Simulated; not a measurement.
Run report: ThH2, single-point calculation

- system: ThH2 (I4/mmm, 3 atoms in the cell)
- method: DFT, PBE, plane waves, PAW, spin-orbit coupling

The structure was built on a prototype by a generator; it need not be a known phase.

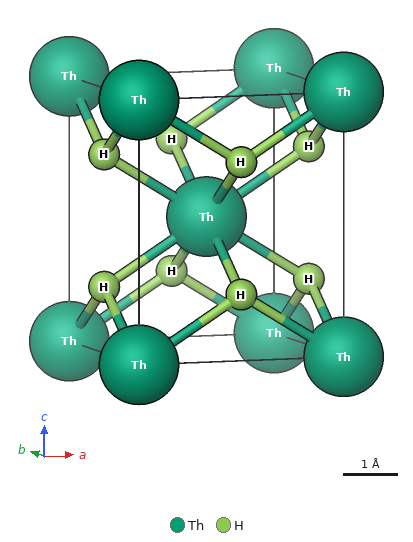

**Figure 1.** The structure (ball-and-stick view of the cell 2 times as large as that of the calculation, set on its symmetry axes, seen slightly off an axis).

## Input
```yaml
crystal:
  lattice:
    - [-2.0201186698, 2.0201186698, 2.4911590922]
    - [2.0201186698, -2.0201186698, 2.4911590922]
    - [2.0201186698, 2.0201186698, -2.4911590922]
  atoms:
    - { symbol: Th, position: [0.0, 0.0, 0.0] }
    - { symbol: H, position: [0.75, 0.25, 0.5] }
    - { symbol: H, position: [0.25, 0.75, 0.5] }
basis:
  ecutwfc: 420
  ecutrho_ratio: 4
kpoints:
  mp_grid: { grid: [10, 10, 10] }
hamiltonian:
  xc: pbe
scf:
  occupations: { method: gaussian, width: 0.05 }
output:
  forces: true
  stress: true
  write_density: true
  write_potential: true
  elf: true
  volumetric_format: npy
magnetization:
  noncollinear: true
  spin_orbit: true
```

Hardware: 4 threads of Arm Neoverse N1, 24 GiB of memory available, shared host.

Command:
```bash
dft run input.yaml --threads 4 --pin off --max-ram 8192MiB --backend cpu --events-out ev --progress --plain --runs-dir out
```

## Log
```
Engine: dft, aarch64-unknown-linux-gnu
Pseudopotentials: kind: paw_fr
Pseudopotential: Th, paw_fr, valence charge 12, recommended cutoff 420 eV (normal), Th.paw#standard-fr
Pseudopotential: H, paw_fr, valence charge 1, recommended cutoff 420 eV (normal), H.paw#standard-fr
Functional definition: PBE
  parameter kappa = 0.804
  parameter beta = 0.06672455060314922
  exchange = pbe_x(kappa = kappa, mu = beta*pi^2/3)
  correlation = pbe_c(beta = beta)
non-collinear run that drives no moment, with spin-orbit: no starting moment large enough to seed its density (crystal.atoms[].spin), no starting occupations that ask for one, no magnetisation constraint and no magnetic field, so the semilocal B_xc is pinned to zero
Crystal: 3 atoms, lattice volume = 40.664 Å³
Basis set: ecut = 420 eV, 813 PW (Γ), exchange–correlation on 54×54×54 points (8 copies of the dense FFT grid, shifted against one another)
Bands: 22, of which v1, the nominal top of the filled ones, is band 14 counted from 1 (13 counted from 0)
Symmetry: 16 space group operations + 16 with time reversal
Magnetic group: BNS 139.532 (UNI 1192), of the structure as read, at distance tolerance 3.4e-5 Å
k-points: 102 of 1000
Projection manifold: j_resolved (fully-relativistic pseudo-atomic orbitals)
Non-local potential: Th, projectors of the file, l = 0: 3, l = 1: 4, l = 2: 4, l = 3: 6
Non-local potential: H, projectors of the file, l = 0: 2, l = 1: 2
PAW form: soft (Blöchl's): semilocal exchange-correlation on the pseudo side does not see the compensation charge
PAW one-centre angular grid: Th, 590 points (default); XC on 64 Gauss nodes
PAW one-centre angular grid: H, 110 points (default); XC on 64 Gauss nodes
Initial density: superposition of atomic densities (chi_scale 0.1, normalization cell, long waves kept (reshape's long-wave potential 0.00 eV rms))
Initial wavefunctions: pseudopotential atomic-orbital guess
Functional: x = pbe(κ = 0.804, μ = 0.2195149727645171), c = pbe(β = 0.06672455060314922)
SCF iter   1: F=—  HF=-13340.884942 eV  |F-HF|=—  |Δ(HF+E_count)|=         —  Δρ=6.38e-2  dr2=1.86e0  dr2_m=0.00e0 (ungated)  ethr=3.10e-3  |M|=0.00e0 ∫|m|=0.00e0 μB  |m|>n=0.0e0 m-floor=0.0e0 τ_xc=0.0e0  β_m=0.30  ⟨swp⟩=4.8  Hψ=6186  notcnv=0
preconditioner: auto → Kerker (q_TF=auto, 2.284 Å⁻¹)  [metal: Δε(μ)=0.027 eV  Ē_g=10.668 eV  σ=0.050 eV  W_gap=0.30  n_scr=12 (ndim 8)  ℏωp=18.4 eV  f_vac=0.000  D(μ)=0.75/eV (n_scr^D=0)]
spin=Noncollinear: Kerker preconditioning applied to the charge; magnetization (m_x, m_y, m_z) channels mix plain (no charge-response kernel on spin).
SCF iter   2: F=—  HF=-13340.547178 eV  |F-HF|=—  |Δ(HF+E_count)|=   3.38e-1  Δρ=4.55e-2  dr2=9.96e-1  dr2_m=0.00e0 (ungated)  ethr=3.10e-3  |M|=0.00e0 ∫|m|=0.00e0 μB  |m|>n=0.0e0 m-floor=0.0e0 τ_xc=0.0e0  β_m=0.65  ⟨swp⟩=2.5  Hψ=2075  notcnv=0  defer=272
SCF iter   3: F=—  HF=-13340.154858 eV  |F-HF|=—  |Δ(HF+E_count)|=   3.92e-1  Δρ=6.11e-3  dr2=5.50e-3  dr2_m=0.00e0 (ungated)  ethr=3.10e-3  |M|=0.00e0 ∫|m|=0.00e0 μB  |m|>n=0.0e0 m-floor=0.0e0 τ_xc=0.0e0  β_m=0.82  ⟨swp⟩=3.9  Hψ=2289  notcnv=0  defer=274
SCF iter   4: F=—  HF=-13340.158194 eV  |F-HF|=—  |Δ(HF+E_count)|=   3.34e-3  Δρ=1.30e-3  dr2=8.44e-4  dr2_m=0.00e0 (ungated)  ethr=3.93e-5  |M|=0.00e0 ∫|m|=0.00e0 μB  |m|>n=0.0e0 m-floor=0.0e0 τ_xc=0.0e0  β_m=0.91  ⟨swp⟩=2.4  Hψ=2543  notcnv=0  defer=246
SCF iter   5: F=—  HF=-13340.158122 eV  |F-HF|=—  |Δ(HF+E_count)|=   7.22e-5  Δρ=2.38e-4  dr2=1.81e-5  dr2_m=0.00e0 (ungated)  ethr=6.03e-6  |M|=0.00e0 ∫|m|=0.00e0 μB  |m|>n=0.0e0 m-floor=0.0e0 τ_xc=0.0e0  β_m=0.95  ⟨swp⟩=2.4  Hψ=1497  notcnv=0  defer=246
SCF iter   6: F=—  HF=-13340.158127 eV  |F-HF|=—  |Δ(HF+E_count)|=   4.81e-6  Δρ=3.70e-5  dr2=7.68e-7  dr2_m=0.00e0 (ungated)  ethr=1.29e-7  |M|=0.00e0 ∫|m|=0.00e0 μB  |m|>n=0.0e0 m-floor=0.0e0 τ_xc=0.0e0  β_m=0.98  ⟨swp⟩=2.8  Hψ=1757  notcnv=0  defer=246
SCF iter   7: F=-13340.158127 eV  HF=-13340.158127 eV  |F-HF|=2.94e-9  |Δ(HF+E_count)|=   2.61e-8  Δρ=6.73e-6  dr2=2.10e-8  dr2_m=0.00e0 (ungated)  ethr=7.14e-10  |M|=0.00e0 ∫|m|=0.00e0 μB  |m|>n=0.0e0 m-floor=0.0e0 τ_xc=0.0e0  ⟨swp⟩=17.0  Hψ=9720  notcnv=0
SCF 1 converged in 7 iterations: F = -13340.158127 eV  dr2 = 2.10e-8
  greatest PAW one-centre occupation: 0.978 electrons in one spin orbital (limit 2), on the Th atom at site 0 (counted from 0), in its partial waves of l = 0
```

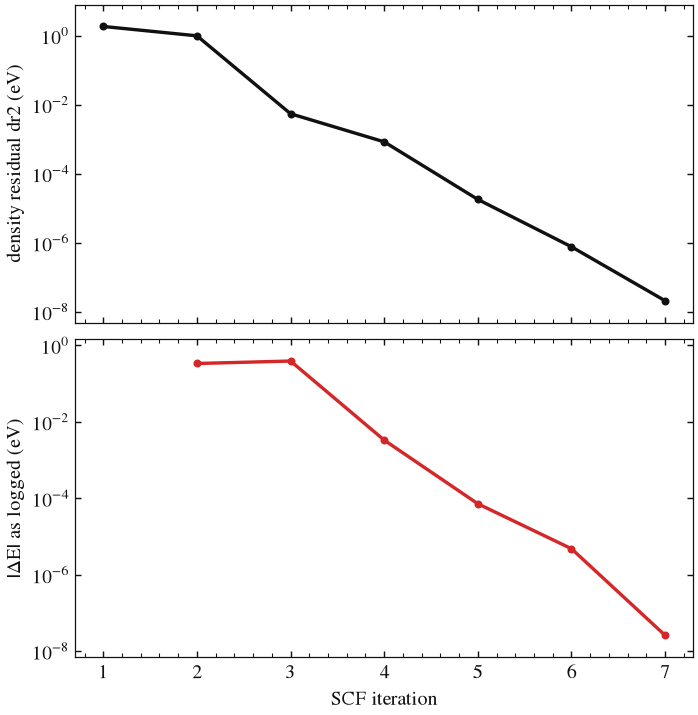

**Figure 2.** Convergence of the self-consistent field: density residual dr2 and size of the energy change against the SCF iteration. The residual falls at every step.

```
SCF converged after 7 iterations
Magnetization: |M| = 0.0000 μB,  M = (+0.0000, +0.0000, +0.0000) μB
Absolute magnetization: 0.0000 μB (∫|m|)
  site 0: m = (+0.0000, +0.0000, +0.0000) μB, |m| = 0.0000 μB  (R = 0.98 Å)
  site 1: m = (+0.0000, +0.0000, +0.0000) μB, |m| = 0.0000 μB  (R = 0.98 Å)
  site 2: m = (+0.0000, +0.0000, +0.0000) μB, |m| = 0.0000 μB  (R = 0.98 Å)
Free energy (F): -13340.158127 eV
Harris-Foulkes:  -13340.158127 eV  (|F-HF|=2.94e-9)
Internal energy: -13340.156662 eV  (E = F + TS)
E sigma→0 (E₀):  -13340.157395 eV
Entropy (-TS):   -0.001464 eV (-0.488 meV/atom)
Fermi energy:    13.051902 eV
--- Per-component energies (eV) ---
  E_band       = -31.389186
  E_kinetic    = 254.697800
  E_local      = -382.003568  (includes V_loc(G=0)·N_el)
  E_nonlocal   = 156.831205
  E_hartree    = 93.978608
  E_xc         = -408.836568
  E_vxc        = -202.046731  (∫ρ·V_xc dr)
  E_paw        = -12117.466073  (= ΣΔE_a)
  E_vpaw       = -46.823070  (= ΣTr[D̂ρ^β])
  E_aug_tail   = -0.002358  (compensation charges beyond the density's cutoff)
  E_ewald      = -937.355707
  E_smearing   = -0.001464  (= −TS)
  E_closure    = 0.000000  (closes the sum)
  Σ components = -13340.158127   (vs F -13340.158127, Δ=0.00e0)
--- Forces (eV/Å), atoms counted from 1 ---
  atom   1  Th     0.00000000     0.00000000    -0.00000000
  atom   2  H      0.00000000     0.00000000     0.00000000
  atom   3  H      0.00000000     0.00000000     0.00000000
  max |Σ_I F_I| component: 2.71e-20 eV/Å
--- Stress (GPa, compression-positive) ---
       -0.075579       0.000000      -0.000000
        0.000000      -0.075579      -0.000000
        0.000000       0.000000      -0.265901
  P = ⅓ Tr σ = -0.1390 GPa (-1.390 kbar)
--- Band table (eV; the first three rows and the last of 102) ---
  k-point 0: bands = ["-26.7889", "-26.7889", "-10.2028", "-10.2028", "-2.2659", "-2.2659", "-2.2237", "-2.2237", "4.8554", "4.8554", "9.1748", "9.1748", "12.8744", "12.8744", "13.0569", "13.0569", "13.9289", "13.9289", "14.0950", "14.0950", "14.2271", "14.2271"]
  k-point 1: bands = ["-26.7778", "-26.7778", "-10.2386", "-10.2386", "-2.4457", "-2.4457", "-2.2840", "-2.2840", "5.2613", "5.2613", "8.8508", "8.8508", "13.1416", "13.1416", "13.3714", "13.3714", "13.6351", "13.6351", "13.8649", "13.8649", "14.4046", "14.4046"]
  k-point 2: bands = ["-26.7484", "-26.7484", "-10.3319", "-10.3319", "-2.8770", "-2.8770", "-2.4115", "-2.4115", "6.3031", "6.3031", "8.2111", "8.2111", "12.5337", "12.5337", "13.6914", "13.6914", "13.8139", "13.8139", "14.1754", "14.1754", "14.6976", "14.6976"]
  k-point 101: bands = ["-26.6285", "-26.6285", "-10.6458", "-10.6458", "-3.6877", "-3.6877", "-3.1007", "-3.1007", "6.2105", "6.2105", "10.1334", "10.1334", "10.1686", "10.1686", "14.3813", "14.3813", "14.3895", "14.3895", "14.4287", "14.4287", "15.4930", "15.4930"]
```

## File v_z.tsv
```
# z_ang	v_es[eV]	v_tot[eV]	b_x[eV]	b_y[eV]	b_z[eV]
# format = dft-planar-average/11
# xc	pbe
# density_cutoff_ev	1680
# datasets	Th=:simpson_from_first_knot:soft	H=:simpson_from_first_knot:soft
# lattice	-2.020118670	2.020118670	2.491159092
# lattice	2.020118670	-2.020118670	2.491159092
# lattice	2.020118670	2.020118670	-2.491159092
# sites	3
# site	90	0.000000000	0.000000000	0.000000000
# site	1	0.000000000	2.020118670	1.245579546
# site	1	2.020118670	0.000000000	1.245579546
0.000000	-3.768630e0	-1.633334e1	0.000000e0	0.000000e0	0.000000e0
0.140388	-3.522589e0	-1.600548e1	0.000000e0	0.000000e0	0.000000e0
0.280775	-2.797623e0	-1.504705e1	0.000000e0	0.000000e0	0.000000e0
0.421163	-1.609201e0	-1.350800e1	0.000000e0	0.000000e0	0.000000e0
0.561551	-1.655904e-2	-1.149899e1	0.000000e0	0.000000e0	0.000000e0
0.701938	1.892242e0	-9.164009e0	0.000000e0	0.000000e0	0.000000e0
0.842326	3.955916e0	-6.711887e0	0.000000e0	0.000000e0	0.000000e0
0.982713	5.982392e0	-4.368137e0	0.000000e0	0.000000e0	0.000000e0
1.123101	7.738441e0	-2.379891e0	0.000000e0	0.000000e0	0.000000e0
1.263489	9.086038e0	-8.797845e-1	0.000000e0	0.000000e0	0.000000e0
1.403876	9.774235e0	-1.075528e-1	0.000000e0	0.000000e0	0.000000e0
1.544264	9.765878e0	-8.556249e-2	0.000000e0	0.000000e0	0.000000e0
1.684652	9.457571e0	-3.910591e-1	0.000000e0	0.000000e0	0.000000e0
1.825039	9.142464e0	-7.077496e-1	0.000000e0	0.000000e0	0.000000e0
1.965427	9.142464e0	-7.077496e-1	0.000000e0	0.000000e0	0.000000e0
2.105814	9.457571e0	-3.910591e-1	0.000000e0	0.000000e0	0.000000e0
2.246202	9.765878e0	-8.556249e-2	0.000000e0	0.000000e0	0.000000e0
2.386590	9.774235e0	-1.075528e-1	0.000000e0	0.000000e0	0.000000e0
2.526977	9.086038e0	-8.797845e-1	0.000000e0	0.000000e0	0.000000e0
2.667365	7.738441e0	-2.379891e0	0.000000e0	0.000000e0	0.000000e0
2.807753	5.982392e0	-4.368137e0	0.000000e0	0.000000e0	0.000000e0
2.948140	3.955916e0	-6.711887e0	0.000000e0	0.000000e0	0.000000e0
3.088528	1.892242e0	-9.164009e0	0.000000e0	0.000000e0	0.000000e0
3.228915	-1.655904e-2	-1.149899e1	0.000000e0	0.000000e0	0.000000e0
3.369303	-1.609201e0	-1.350800e1	0.000000e0	0.000000e0	0.000000e0
3.509691	-2.797623e0	-1.504705e1	0.000000e0	0.000000e0	0.000000e0
3.650078	-3.522589e0	-1.600548e1	0.000000e0	0.000000e0	0.000000e0
```

## Results in brief

- outcome: converged
- space group (tolerance 0.01 Å): I4/mmm (139)
- electrons treated: 14
- free energy: −13340.1581 eV
- Fermi energy: 13.052 eV
- net moment of the cell: 0.00 μB
- integrated absolute moment: 0.00 μB
- pressure: −0.14 GPa
- largest force (length of the vector): under 0.001 eV/Å
- wall time: 11 s (CPU time 42 s)
- peak memory: 0.57 GiB

## Remarks

Settings chosen away from the usual ones: kpoints.mp_grid.grid = [10, 10, 10]. These settings are looser than, or depart from, a standard set-up, so the numbers are not reference values for this system.
